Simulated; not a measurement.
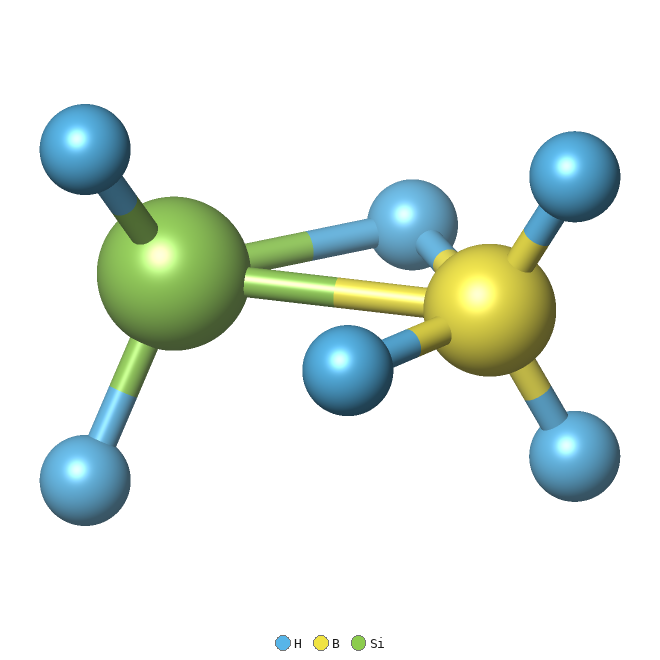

State: neutral, doublet. The geometry was computed by an optimisation with PBE0-D4/def2-TZVP. Method: UKS PBE-D4/def2-SVP.

Predict the main results.

The species is BH6Si.
- ⟨S²⟩ of the determinant: 0.752
- dispersion correction: −9.9 kJ/mol

Timing: the PBE-D4/def2-SVP run behind this (8 atoms in its input) took 0.75 s on 2 threads of Arm Neoverse V2. The host was shared with other jobs. The program was a development build.
